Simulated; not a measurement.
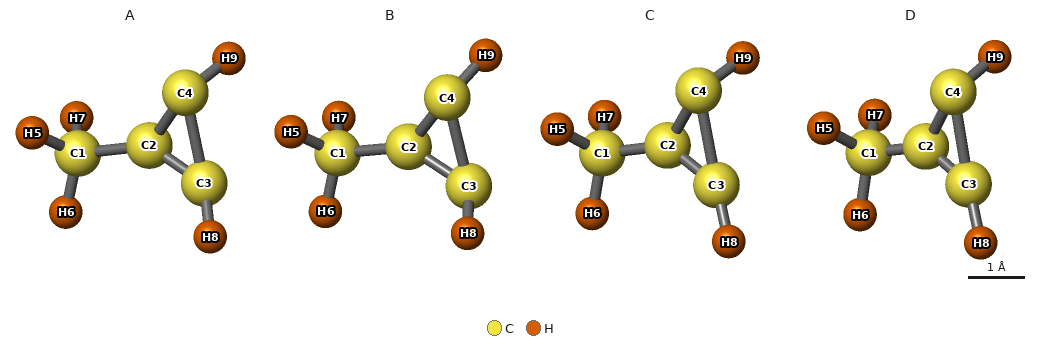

4 geometries from one relaxation of C4H5 (charge −1), in shuffled order. The picture is a ball-and-stick view, seen at a tilt.



Method: RKS PBE-D4/def2-SVPD. Set-up: force threshold 0.03 eV/Å; at most 250 steps.

Put them in the order of the run, from the start to the converged end.

Answer. D, C, A, B. They are steps 0, 1, 4, 16, at +4.288 eV, +0.562 eV, +0.032 eV relative to the last. C3 moves most after the best rigid fit: 0.37 Å. Largest moves by element: C 0.37 Å, H 0.36 Å. Near-neighbour distances that change, for instance: C1–C2 1.191 → 1.493 Å, C2–C3 1.160 → 1.363 Å, C1–H5 1.170 → 1.112 Å, C4–H9 1.169 → 1.116 Å. Among the angles between lasting bonds that change: C4–C3–H8 149.3° → 123.6°, C2–C3–H8 145.5° → 125.9°, C2–C4–H9 104.7° → 119.0°. Over 12 accepted moves (16 points after the start) the energy falls by 4.288 eV. Largest force component: 14 eV/Å at the start, 0.0048 eV/Å at the end. The line search rejected the trial steps at points 3, 8, 10, 13 of the run, counted from 0. Cost: 29 s on 2 threads of AMD EPYC 7R32 (shared host).
